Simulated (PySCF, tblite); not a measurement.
# C₃H₆O₂: protonation, NMR shifts, electronic excitations, part 2 of 4

tblite 0.8.0 and PySCF 2.14.0. Atoms count from 0.

## Step 9: Relaxing the molecule at PBE0-D3(BJ)/def2-SVP

This step treats C₃H₇O₂+, `C/[O+]=C(/C)O`.

What the job is given:

```
{"job": {"xc": "PBE0", "basis": "def2-SVP", "d3": "d3bj", "grid": 1, "kind": "geom"}, "charge": 1, "multiplicity": 1}
C      1.910275     0.174514     0.215576
O      0.544925    -0.023525     0.606877
C     -0.411493     0.058390    -0.210516
C     -1.776579    -0.165969     0.296134
O     -0.165243     0.333730    -1.450842
H      2.001675     0.987390    -0.504598
H      2.453399     0.400505     1.131036
H      2.297450    -0.746263    -0.223628
H     -2.225201    -1.032601    -0.195109
H     -2.416103     0.691568     0.077884
H     -1.762262    -0.338035     1.369616
H     -0.932719     0.402803    -2.045041
```

Output:

```text
step   0  E = -268.22051395  max force = 0.011691
step   1  E = -268.22180019  max force = 0.007196
step   2  E = -268.22185027  max force = 0.003992
step   3  E = -268.22192919  max force = 0.001940
step   4  E = -268.22196213  max force = 0.001243
step   5  E = -268.22197005  max force = 0.000398
optimisation converged
```

Run time: 19 s. Hardware: 1 thread of Arm Neoverse V1, shared host.

The steps of the relaxation:

```csv
step,energy from step 0 (eV),largest force component (eV/Å)
0,0.0000,0.6012
1,-0.0350,0.3700
2,-0.0364,0.2053
3,-0.0385,0.0998
4,-0.0394,0.0639
5,-0.0396,0.0205
```

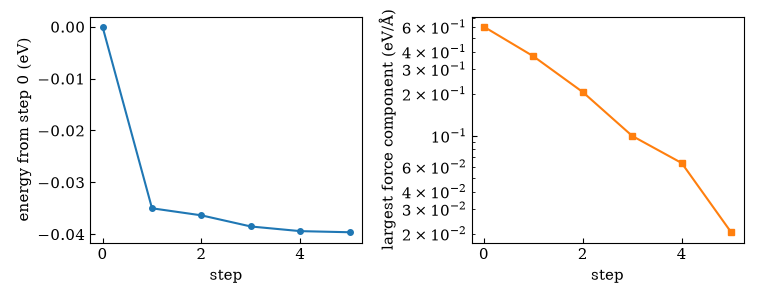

Energy and largest force along the relaxation.

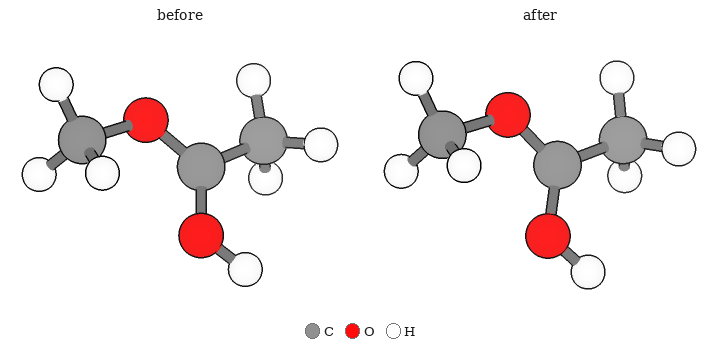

The geometry before (left) and after (right).

Distances of close pairs at the start and the end, largest changes first:

```csv
bond,before (Å),after (Å),change (Å)
C0–O1,1.434,1.455,+0.021
C3–H9,1.092,1.103,+0.011
C3–H8,1.093,1.102,+0.009
C2–O4,1.294,1.286,-0.008
C3–H10,1.087,1.096,+0.008
C0–H5,1.090,1.097,+0.007
C0–H7,1.091,1.097,+0.006
C0–H6,1.088,1.093,+0.005
```

The final coordinates are the input of the step that follows.

```csv
at the end point,value
point group (found at 0.08 Å tolerance),C1
"rotational constants (GHz, main isotopes)","9.938, 4.043, 2.985"
```

## Step 10: Harmonic vibrations (C3H7O2+): PBE0-D3(BJ)/def2-SVP

What the job is given:

```
{"job": {"xc": "PBE0", "basis": "def2-SVP", "d3": "d3bj", "grid": 2, "kind": "hessian"}, "charge": 1, "multiplicity": 1}
C      1.909677     0.272747     0.249870
O      0.518210     0.094838     0.636513
C     -0.410790     0.013150    -0.211021
C     -1.797645    -0.141607     0.263981
O     -0.090200     0.076659    -1.454496
H      1.990859     1.124426    -0.436392
H      2.437928     0.460715     1.188480
H      2.261281    -0.651811    -0.225345
H     -2.254976    -1.033385    -0.194175
H     -2.387826     0.738332    -0.043397
H     -1.815136    -0.230233     1.355914
H     -0.846782     0.013468    -2.062180
```

Output:

```text
coarse grid: 9776 points
cycle   1  E = -268.0809397286  dE =  9.896e-01  |g| = 6.855e-01  |ddm| = 3.343e+00
cycle   2  E = -267.9894561406  dE =  9.148e-02  |g| = 1.001e+00  |ddm| = 1.162e+00
cycle   3  E = -268.1727101131  dE = -1.833e-01  |g| = 8.609e-02  |ddm| = 6.968e-01
cycle   4  E = -268.1739372255  dE = -1.227e-03  |g| = 3.880e-02  |ddm| = 8.482e-02
cycle   5  E = -268.1742193199  dE = -2.821e-04  |g| = 1.381e-02  |ddm| = 3.678e-02
cycle   6  E = -268.1742530499  dE = -3.373e-05  |g| = 3.953e-03  |ddm| = 1.204e-02
cycle   7  E = -268.1742562623  dE = -3.212e-06  |g| = 3.028e-04  |ddm| = 3.005e-03
final grid: 93648 points
cycle   8  E = -268.2219566570  dE = -1.562e-05  |g| = 1.047e-02  |ddm| = 2.251e-02
cycle   9  E = -268.2219354645  dE =  2.119e-05  |g| = 1.505e-02  |ddm| = 1.674e-02
cycle  10  E = -268.2219780439  dE = -4.258e-05  |g| = 1.494e-03  |ddm| = 1.009e-02
cycle  11  E = -268.2219785254  dE = -4.815e-07  |g| = 2.634e-04  |ddm| = 1.242e-03
cycle  12  E = -268.2219785363  dE = -1.083e-08  |g| = 9.987e-05  |ddm| = 2.331e-04
cycle  13  E = -268.2219785381  dE = -1.850e-09  |g| = 1.992e-05  |ddm| = 7.906e-05
cycle  14  E = -268.2219785382  dE = -9.004e-11  |g| = 3.457e-06  |ddm| = 1.976e-05
converged SCF energy = -268.2219785382

mode    cm-1
  1      39.9
  2      89.2
  3     214.8
  4     275.6
  5     419.6
  6     591.0
  7     623.1
  8     667.6
  9     883.2
 10     996.8
 11    1033.0
 12    1049.7
 13    1157.8
 14    1160.6
 15    1225.5
 16    1365.7
 17    1414.7
 18    1433.4
 19    1438.8
 20    1447.6
 21    1462.8
 22    1563.1
 23    1729.0
 24    3063.9
 25    3100.1
 26    3155.2
 27    3224.0
 28    3225.9
 29    3261.0
 30    3781.2
ZPE 269.721  H(298)-E 289.059  G(298)-E 192.166 kJ/mol  S 324.98 J/(mol K)
```

Run time: 2.4 min. Hardware: 1 thread of Arm Neoverse V1, shared host; peak memory 1.5 GiB.

Zero-point energy 269.72 kJ/mol (xTB gave 255.63).

## Step 11: Single point (C3H7O2+): wB97X-D3(BJ)/def2-TZVP

Geometry: PBE0-D3(BJ)/def2-SVP.

Settings changed since step 10:

```diff
@@ -1,2 +1,2 @@
-{"job": {"xc": "PBE0", "basis": "def2-SVP", "d3": "d3bj", "grid": 2, "kind": "hessian"}, "charge": 1, "multiplicity": 1}
+{"job": {"kind": "sp", "xc": "wB97X", "basis": "def2-TZVP", "d3": "d3bj", "grid": 2}, "charge": 1, "multiplicity": 1}
 C      1.909677     0.272747     0.249870
```

Output:

```text
coarse grid: 9776 points
cycle   1  E = -268.7945435403  dE =  1.211e+00  |g| = 7.626e-01  |ddm| = 2.361e+00
cycle   2  E = -268.8170515878  dE = -2.251e-02  |g| = 7.809e-01  |ddm| = 7.528e-01
cycle   3  E = -268.9154868038  dE = -9.844e-02  |g| = 7.225e-02  |ddm| = 3.335e-01
cycle   4  E = -268.9163973390  dE = -9.105e-04  |g| = 2.819e-02  |ddm| = 6.463e-02
cycle   5  E = -268.9165491280  dE = -1.518e-04  |g| = 9.721e-03  |ddm| = 2.852e-02
cycle   6  E = -268.9165656291  dE = -1.650e-05  |g| = 3.913e-03  |ddm| = 8.115e-03
cycle   7  E = -268.9165685244  dE = -2.895e-06  |g| = 7.196e-04  |ddm| = 3.090e-03
final grid: 93648 points
cycle   8  E = -268.9107729993  dE = -4.699e-05  |g| = 5.558e-03  |ddm| = 3.020e-02
cycle   9  E = -268.9107731904  dE = -1.911e-07  |g| = 5.518e-03  |ddm| = 4.714e-03
cycle  10  E = -268.9107778874  dE = -4.697e-06  |g| = 5.375e-04  |ddm| = 2.319e-03
cycle  11  E = -268.9107779329  dE = -4.548e-08  |g| = 2.627e-04  |ddm| = 4.127e-04
cycle  12  E = -268.9107779460  dE = -1.310e-08  |g| = 6.668e-05  |ddm| = 1.597e-04
cycle  13  E = -268.9107779469  dE = -8.953e-10  |g| = 2.290e-05  |ddm| = 4.685e-05
converged SCF energy = -268.9107779469
```

Run time: 8.5 s. Hardware: 1 thread of Arm Neoverse V1, shared host; peak memory 0.65 GiB.

## Step 12: Single point (C3H6O2): wB97X-D3(BJ)/def2-TZVP in 1,4-dioxane

Geometry: PBE0-D3(BJ)/def2-SVP.

What the job is given:

```
{"job": {"kind": "sp", "xc": "wB97X", "basis": "def2-TZVP", "d3": "d3bj", "grid": 2, "solvent": "1,4-dioxane"}, "charge": 0, "multiplicity": 1}
C      1.812162     0.317021     0.126971
O      0.458641     0.255680     0.538601
C     -0.405647    -0.214636    -0.372157
C     -1.809551    -0.208304     0.157585
O     -0.070201    -0.575072    -1.468851
H      1.926915     0.964951    -0.755025
H      2.374584     0.727653     0.973609
H      2.190880    -0.682971    -0.131516
H     -2.463796    -0.749709    -0.534252
H     -2.157671     0.831116     0.254935
H     -1.845588    -0.659396     1.158825
```

Output:

```text
final grid: 88272 points
cycle   1  E = -268.5870480107  dE = -1.768e-04  |g| = 1.439e-02  |ddm| = 6.146e-02
cycle   2  E = -268.5870395021  dE =  8.509e-06  |g| = 1.751e-02  |ddm| = 1.902e-02
cycle   3  E = -268.5870892500  dE = -4.975e-05  |g| = 1.533e-03  |ddm| = 8.886e-03
cycle   4  E = -268.5870900595  dE = -8.095e-07  |g| = 8.630e-04  |ddm| = 3.283e-03
cycle   5  E = -268.5870902348  dE = -1.754e-07  |g| = 2.399e-04  |ddm| = 1.161e-03
cycle   6  E = -268.5870902522  dE = -1.732e-08  |g| = 6.472e-05  |ddm| = 4.237e-04
cycle   7  E = -268.5870902539  dE = -1.749e-09  |g| = 2.009e-05  |ddm| = 1.194e-04
converged SCF energy = -268.5870902539
```

Run time: 7 s. Hardware: 1 thread of Arm Neoverse V1, shared host; peak memory 0.74 GiB.

## Step 13: Single point (C₃H₇O₂+): wB97X-D3(BJ)/def2-TZVP in 1,4-dioxane

Geometry: PBE0-D3(BJ)/def2-SVP.

What the job is given:

```
{"job": {"kind": "sp", "xc": "wB97X", "basis": "def2-TZVP", "d3": "d3bj", "grid": 2, "solvent": "1,4-dioxane"}, "charge": 1, "multiplicity": 1}
C      1.909677     0.272747     0.249870
O      0.518210     0.094838     0.636513
C     -0.410790     0.013150    -0.211021
C     -1.797645    -0.141607     0.263981
O     -0.090200     0.076659    -1.454496
H      1.990859     1.124426    -0.436392
H      2.437928     0.460715     1.188480
H      2.261281    -0.651811    -0.225345
H     -2.254976    -1.033385    -0.194175
H     -2.387826     0.738332    -0.043397
H     -1.815136    -0.230233     1.355914
H     -0.846782     0.013468    -2.062180
```

Output:

```text
final grid: 93648 points
cycle   1  E = -268.9641270519  dE = -1.974e-04  |g| = 9.587e-03  |ddm| = 6.727e-02
cycle   2  E = -268.9641363344  dE = -9.283e-06  |g| = 8.698e-03  |ddm| = 1.701e-02
cycle   3  E = -268.9641493565  dE = -1.302e-05  |g| = 1.616e-03  |ddm| = 4.386e-03
cycle   4  E = -268.9641499135  dE = -5.570e-07  |g| = 5.148e-04  |ddm| = 2.065e-03
cycle   5  E = -268.9641500043  dE = -9.076e-08  |g| = 2.556e-04  |ddm| = 9.589e-04
cycle   6  E = -268.9641500183  dE = -1.402e-08  |g| = 6.236e-05  |ddm| = 2.160e-04
cycle   7  E = -268.9641500196  dE = -1.288e-09  |g| = 2.617e-05  |ddm| = 6.556e-05
converged SCF energy = -268.9641500196
```

Run time: 7.7 s. Hardware: 1 thread of Arm Neoverse V1, shared host; peak memory 0.76 GiB.

## Step 14: Single point (C₃H₆O₂): wB97X-D3(BJ)/def2-TZVP in benzonitrile

Geometry: PBE0-D3(BJ)/def2-SVP.

What the job is given:

```
{"job": {"kind": "sp", "xc": "wB97X", "basis": "def2-TZVP", "d3": "d3bj", "grid": 2, "solvent": "benzonitrile"}, "charge": 0, "multiplicity": 1}
C      1.812162     0.317021     0.126971
O      0.458641     0.255680     0.538601
C     -0.405647    -0.214636    -0.372157
C     -1.809551    -0.208304     0.157585
O     -0.070201    -0.575072    -1.468851
H      1.926915     0.964951    -0.755025
H      2.374584     0.727653     0.973609
H      2.190880    -0.682971    -0.131516
H     -2.463796    -0.749709    -0.534252
H     -2.157671     0.831116     0.254935
H     -1.845588    -0.659396     1.158825
```

Output:

```text
final grid: 88272 points
cycle   1  E = -268.5912289652  dE = -7.689e-04  |g| = 2.791e-02  |ddm| = 1.241e-01
cycle   2  E = -268.5912401441  dE = -1.118e-05  |g| = 3.162e-02  |ddm| = 3.956e-02
cycle   3  E = -268.5914039326  dE = -1.638e-04  |g| = 3.732e-03  |ddm| = 1.642e-02
cycle   4  E = -268.5914098839  dE = -5.951e-06  |g| = 1.894e-03  |ddm| = 9.745e-03
cycle   5  E = -268.5914107177  dE = -8.338e-07  |g| = 4.706e-04  |ddm| = 2.431e-03
cycle   6  E = -268.5914107903  dE = -7.261e-08  |g| = 1.247e-04  |ddm| = 8.554e-04
cycle   7  E = -268.5914107978  dE = -7.473e-09  |g| = 4.132e-05  |ddm| = 2.708e-04
converged SCF energy = -268.5914107978
```

It took 6.8 s on 1 thread of Arm Neoverse V1, shared host; peak memory 0.74 GiB.

## Step 15: Single point (C₃H₇O₂+): wB97X-D3(BJ)/def2-TZVP in benzonitrile

Geometry: PBE0-D3(BJ)/def2-SVP.

What the job is given:

```
{"job": {"kind": "sp", "xc": "wB97X", "basis": "def2-TZVP", "d3": "d3bj", "grid": 2, "solvent": "benzonitrile"}, "charge": 1, "multiplicity": 1}
C      1.909677     0.272747     0.249870
O      0.518210     0.094838     0.636513
C     -0.410790     0.013150    -0.211021
C     -1.797645    -0.141607     0.263981
O     -0.090200     0.076659    -1.454496
H      1.990859     1.124426    -0.436392
H      2.437928     0.460715     1.188480
H      2.261281    -0.651811    -0.225345
H     -2.254976    -1.033385    -0.194175
H     -2.387826     0.738332    -0.043397
H     -1.815136    -0.230233     1.355914
H     -0.846782     0.013468    -2.062180
```

Output:

```text
final grid: 93648 points
cycle   1  E = -269.0055241088  dE = -9.128e-04  |g| = 1.944e-02  |ddm| = 1.303e-01
cycle   2  E = -269.0055838619  dE = -5.975e-05  |g| = 1.652e-02  |ddm| = 3.829e-02
cycle   3  E = -269.0056320662  dE = -4.820e-05  |g| = 3.641e-03  |ddm| = 8.892e-03
cycle   4  E = -269.0056357785  dE = -3.712e-06  |g| = 1.240e-03  |ddm| = 5.867e-03
cycle   5  E = -269.0056363618  dE = -5.833e-07  |g| = 5.474e-04  |ddm| = 2.350e-03
cycle   6  E = -269.0056364288  dE = -6.699e-08  |g| = 1.442e-04  |ddm| = 4.561e-04
cycle   7  E = -269.0056364365  dE = -7.715e-09  |g| = 6.451e-05  |ddm| = 1.774e-04
converged SCF energy = -269.0056364365
```

Wall time 7.9 s (1 thread of Arm Neoverse V1, shared host); peak memory 0.76 GiB.

## Step 16: Protonation: wB97X-D3(BJ)/def2-TZVP

This step combines the energies above: geometries from PBE0-D3(BJ)/def2-SVP, zero-point and thermal terms from PBE0-D3(BJ)/def2-SVP.

What the job is given:

```
{"job": {"kind": "pa", "geom": {"xc": "PBE0", "basis": "def2-SVP", "d3": "d3bj", "grid": 1}, "hess": 1, "level": {"xc": "wB97X", "basis": "def2-TZVP", "d3": "d3bj", "solvents": ["1,4-dioxane", "benzonitrile"]}}, "charge": 0, "multiplicity": 1}
C      1.812162     0.317021     0.126971
O      0.458641     0.255680     0.538601
C     -0.405647    -0.214636    -0.372157
C     -1.809551    -0.208304     0.157585
O     -0.070201    -0.575072    -1.468851
H      1.926915     0.964951    -0.755025
H      2.374584     0.727653     0.973609
H      2.190880    -0.682971    -0.131516
H     -2.463796    -0.749709    -0.534252
H     -2.157671     0.831116     0.254935
H     -1.845588    -0.659396     1.158825
```

Output (the driver's rows laid out field by field):

```text
protonation site by site, wB97X-D3(BJ)/def2-TZVP // PBE0-D3(BJ)/def2-SVP

row 1
  formula                 C3H7O2
  charge                  1
  multiplicity            1
  smiles                  C/[O+]=C(/C)O
  kept                    yes
  pieces                  1
  point_group             C1
  atom                    4
  element                 O
  electronic              859.73
  enthalpy                832.18
  free_energy             800.87
  solution                1,4-dioxane 931.11, benzonitrile 1028.69
  share_gas               1.0
  share_solution          1,4-dioxane 1.0, benzonitrile 1.0
```

It took 5.7 min on 1 thread of Arm Neoverse V1, shared host; peak memory 0.76 GiB.

Energy given off on adding a proton (kJ/mol, gas phase, 298 K for the thermal columns):

```csv
site,product,electronic,enthalpy,free energy
O4,C/[O+]=C(/C)O,859.7,832.2,800.9
```

Free energies in a continuum (kJ/mol, same sign; the bare proton is left unsolvated, so these are no solution acidities or basicities): 1,4-dioxane: O4 931.1; benzonitrile: O4 1028.7.

## Step 17: NMR shifts: GIAO PBE0/pcSseg-1

Settings changed since step 16:

```diff
@@ -1,2 +1,2 @@
-{"job": {"kind": "pa", "geom": {"xc": "PBE0", "basis": "def2-SVP", "d3": "d3bj", "grid": 1}, "hess": 1, "level": {"xc": "wB97X", "basis": "def2-TZVP", "d3": "d3bj", "solvents": ["1,4-dioxane", "benzonitrile"]}}, "charge": 0, "multiplicity": 1}
+{"job": {"kind": "nmr", "xc": "PBE0", "basis": "pcSseg-1", "pop": false}, "charge": 0, "multiplicity": 1}
 C      1.812162     0.317021     0.126971
```

Level: GIAO PBE0/pcSseg-1 NMR shielding, non-relativistic, gas phase.

Output:

```text
coarse grid: 9152 points
cycle   1  E = -267.8726815976  dE =  6.860e-01  |g| = 8.584e-01  |ddm| = 2.762e+00
cycle   2  E = -267.5806144763  dE =  2.921e-01  |g| = 1.528e+00  |ddm| = 1.486e+00
cycle   3  E = -267.9982278064  dE = -4.176e-01  |g| = 2.469e-01  |ddm| = 1.085e+00
cycle   4  E = -268.0090219166  dE = -1.079e-02  |g| = 7.584e-02  |ddm| = 1.883e-01
cycle   5  E = -268.0099036406  dE = -8.817e-04  |g| = 2.037e-02  |ddm| = 4.510e-02
cycle   6  E = -268.0099941792  dE = -9.054e-05  |g| = 3.941e-03  |ddm| = 1.487e-02
cycle   7  E = -268.0099973014  dE = -3.122e-06  |g| = 8.774e-04  |ddm| = 2.786e-03
final grid: 88272 points
cycle   8  E = -268.0603285636  dE = -1.061e-05  |g| = 1.271e-02  |ddm| = 1.777e-02
cycle   9  E = -268.0602880763  dE =  4.049e-05  |g| = 1.974e-02  |ddm| = 1.743e-02
cycle  10  E = -268.0603570293  dE = -6.895e-05  |g| = 2.316e-03  |ddm| = 1.118e-02
cycle  11  E = -268.0603579852  dE = -9.559e-07  |g| = 3.687e-04  |ddm| = 1.382e-03
cycle  12  E = -268.0603580088  dE = -2.360e-08  |g| = 1.024e-04  |ddm| = 2.757e-04
cycle  13  E = -268.0603580110  dE = -2.205e-09  |g| = 1.475e-05  |ddm| = 8.224e-05
cycle  14  E = -268.0603580111  dE = -4.502e-11  |g| = 4.702e-06  |ddm| = 1.556e-05
converged SCF energy = -268.0603580111

GIAO shielding tensors (ppm)
atom      isotropic    diamagn.    paramagn.     s11        s22        s33       span
  0 C      132.435     244.644    -112.209    103.184    117.843    176.279     73.095
  1 O      145.776     401.245    -255.469    -42.056    228.553    250.832    292.887
  2 C        9.832     251.420    -241.589    -90.718     47.085     73.127    163.845
  3 C      162.933     248.542     -85.609    141.403    155.132    192.264     50.861
  4 O     -121.734     403.154    -524.888   -416.032   -241.554    292.384    708.415
  5 H       27.673      29.351      -1.678     24.102     25.534     33.382      9.280
  6 H       27.821      28.577      -0.756     24.165     26.372     32.926      8.761
  7 H       27.662      29.304      -1.642     24.084     25.514     33.389      9.305
  8 H       29.596      28.032       1.564     25.569     28.164     35.054      9.485
  9 H       29.130      28.374       0.755     25.869     27.752     33.768      7.899
 10 H       29.236      28.795       0.441     25.468     28.472     33.767      8.299
```

Wall time 6 s (1 thread of Arm Neoverse V1, shared host); peak memory 0.55 GiB.

The references, computed at this level on geometries of the same kind, shield at (ppm): 1H TMS 31.27, 13C TMS 184.4, 17O H2O 334.6. Their shielding less the atom's gives the shift. The references are single molecules in the gas phase, so shifts against H2O, NH3, PH3, H3PO4 or CFCl3 are not on the usual liquid scales and can be off by tens of ppm. Atoms listed in one row are averaged.

```csv
atoms,environment,σ (ppm),δ (ppm),δ scaled to CDCl3
C2,ester carbonyl carbon,9.8,174.6,169.0
C0,methyl carbon bonded to O,132.4,52.0,50.0
C3,methyl carbon α to a carbonyl,162.9,21.5,20.3
"H5, H6, H7",hydrogen on a methyl carbon bonded to O,27.72,3.55,3.58
"H8, H9, H10",hydrogen on a methyl carbon α to a carbonyl,29.32,1.95,2.06
O4,ester carbonyl oxygen,-121.7,456.3,–
O1,ester alkoxy oxygen,145.8,188.8,–
```

The scaled column applies a straight-line fit of computed shieldings to shifts measured in CDCl3 (root-mean-square error 0.21 ppm for H, 2.0 ppm for C).

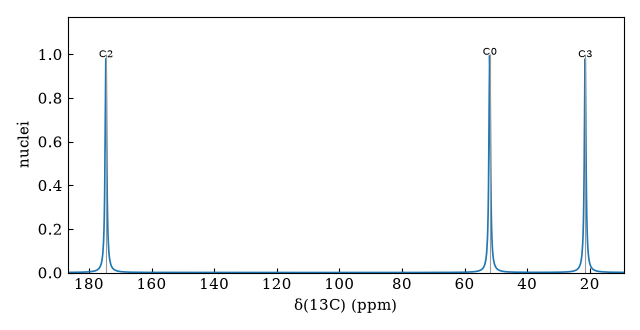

13C lines at the computed shifts, without couplings. Lines are broadened to a width of 0.61 ppm (Lorentzian).

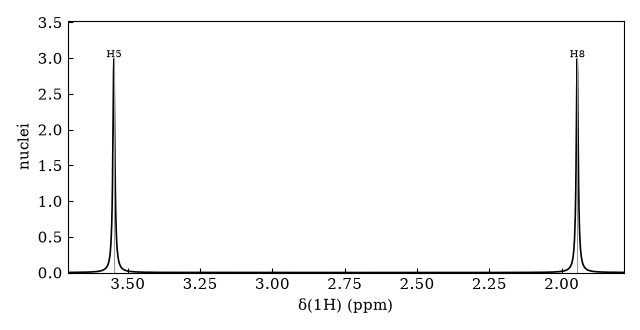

1H lines at the computed shifts, without couplings. Lines are broadened to a width of 0.01 ppm (Lorentzian).

## Step 18: Electronic excitations: TDDFT CAM-B3LYP/def2-SVPD

Settings changed since step 17:

```diff
@@ -1,2 +1,2 @@
-{"job": {"kind": "nmr", "xc": "PBE0", "basis": "pcSseg-1", "pop": false}, "charge": 0, "multiplicity": 1}
+{"job": {"kind": "uv", "xc": "CAM-B3LYP", "basis": "def2-SVPD", "nstates": 6, "ntriplets": 0}, "charge": 0, "multiplicity": 1}
 C      1.812162     0.317021     0.126971
```

Method: TDDFT CAM-B3LYP/def2-SVPD, vertical, gas phase, core orbitals frozen in the response.

Output:

```text
coarse grid: 9152 points
cycle   1  E = -267.8801281448  dE =  7.372e-01  |g| = 8.818e-01  |ddm| = 4.306e+00
cycle   2  E = -267.7105401415  dE =  1.696e-01  |g| = 1.342e+00  |ddm| = 2.164e+00
cycle   3  E = -268.0290408384  dE = -3.185e-01  |g| = 1.535e-01  |ddm| = 1.437e+00
cycle   4  E = -268.0327190075  dE = -3.678e-03  |g| = 6.629e-02  |ddm| = 1.754e-01
cycle   5  E = -268.0334838443  dE = -7.648e-04  |g| = 1.165e-02  |ddm| = 6.158e-02
cycle   6  E = -268.0335138150  dE = -2.997e-05  |g| = 3.461e-03  |ddm| = 1.984e-02
cycle   7  E = -268.0335169827  dE = -3.168e-06  |g| = 7.165e-04  |ddm| = 6.653e-03
final grid: 88272 points
cycle   8  E = -268.0931874140  dE = -2.325e-05  |g| = 3.332e-03  |ddm| = 4.837e-02
cycle   9  E = -268.0931870813  dE =  3.328e-07  |g| = 3.786e-03  |ddm| = 9.887e-03
cycle  10  E = -268.0931898449  dE = -2.764e-06  |g| = 5.915e-04  |ddm| = 3.955e-03
cycle  11  E = -268.0931899052  dE = -6.032e-08  |g| = 1.877e-04  |ddm| = 7.642e-04
cycle  12  E = -268.0931899103  dE = -5.131e-09  |g| = 9.405e-05  |ddm| = 2.542e-04
cycle  13  E = -268.0931899121  dE = -1.713e-09  |g| = 8.898e-06  |ddm| = 8.963e-05
cycle  14  E = -268.0931899121  dE = -2.456e-11  |g| = 3.743e-06  |ddm| = 1.937e-05
converged SCF energy = -268.0931899121

Static polarisability (au): isotropic 45.230, principal 36.529 46.029 53.131

Singlet excitations
state   eV       nm        f      main configurations
  1   5.9690    207.7   0.00104   H->L+1 0.94
  2   7.7823    159.3   0.01905   H->L 0.86
  3   8.2536    150.2   0.13639   H-1->L+1 0.82, H-1->L 0.08
  4   8.4205    147.2   0.01895   H-1->L 0.84, H-1->L+1 0.08
  5   8.8242    140.5   0.00056   H->L+2 0.89
  6   8.8869    139.5   0.00002   H-2->L+1 0.86
```

Run time: 13 s. Hardware: 1 thread of Arm Neoverse V1, shared host; peak memory 0.7 GiB.

The orbitals next to the gap, with their largest atomic shares:

```csv
orbital,eV,atoms
HOMO−3,-12.04,"O4 27 %, C3 19 %, C2 14 %"
HOMO−2,-11.74,"O1 40 %, C0 22 %, O4 10 %"
HOMO−1,-10.33,"O1 46 %, O4 26 %, C0 11 %"
HOMO,-9.61,"O4 68 %, O1 10 %, C3 9 %"
LUMO,1.22,"C0 20 %, C2 20 %, C3 16 %"
LUMO+1,1.41,"C2 35 %, O4 29 %, O1 12 %"
LUMO+2,1.80,"C3 18 %, C0 16 %, H6 10 %"
```

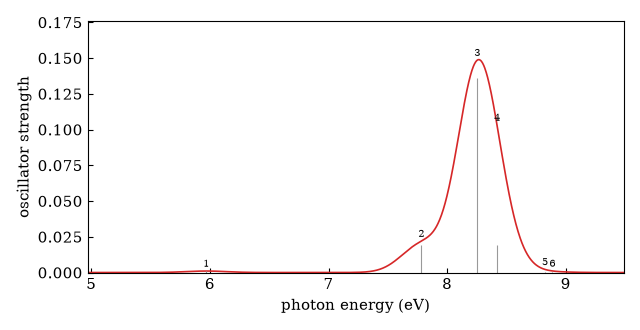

Absorption spectrum from the 6 singlet states computed; above the last one it falls off for lack of states. Lines are broadened to a width of 0.40 eV (Gaussian).

Ground-state properties from the same run:

```csv
property,computed
dipole moment (D),1.96
polarisability (Å³),6.70
HOMO–LUMO gap (eV),10.83
−ε(HOMO) (eV),9.61
```

(Continued in part 3 of 4.)
